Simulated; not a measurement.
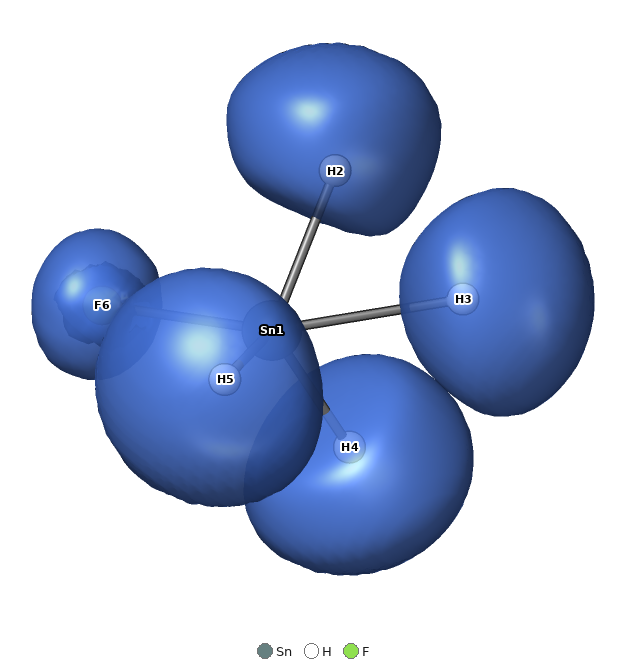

FH4Sn (doublet). Isosurface of the ELF at 0.8 (blue), seen at a tilt. Core shells and regions of very low density are left out.

Core potentials replace the inner electrons of Sn.

Method: UKS LDA/def2-SVP.

Input

```
crystal:
  periodic: [false, false, false]
  atoms:
    - { symbol: Sn, position_ang: [-0.165979, 2.9e-05, 0.429448] }
    - { symbol: H, position_ang: [1.222017, -3.5e-05, 1.501741] }
    - { symbol: H, position_ang: [1.409915, -4.7e-05, -0.533319] }
    - { symbol: H, position_ang: [-0.865436, 1.452914, -0.138616] }
    - { symbol: H, position_ang: [-0.865345, -1.452885, -0.138631] }
    - { symbol: F, position_ang: [-0.733372, 2.4e-05, 2.341177] }
magnetization:
  spin_polarized: true
  initial_magnetization: 1
basis:
  gaussian: { orbitals: def2-SVP }
hamiltonian:
  xc: lda
relax:
  f_tol: 0.03
  max_steps: 50
output:
  orbitals: {}
```

Launched as:

```sh
dft run input.yaml --threads 1 --pin off --max-ram 2048MiB --backend cpu --events-out ev --progress --plain --runs-dir out
```

The fields are those of the run's last geometry, not of the input's.

Where are the electrons localised?

Answer. At this value the surface marks out four regions around hydrogen nuclei and one region wrapped around F (its valence shell).

Values along some short contacts:
Sn–F (1.95 Å): the ELF peaks at about 0.80 in the valence shell of F, 0.5 Å from its nucleus, and drops to about 0.15 between the two atoms. Sn–H (1.71 Å): the ELF climbs to about 1 towards the hydrogen.

The LDA/def2-SVP relaxation behind this (6 atoms in its input) took 6.9 s of wall time on one thread of Intel Xeon 6975P-C (Granite Rapids), with a peak memory of 0.13 GiB. The host was shared with other jobs. The program was a development build.
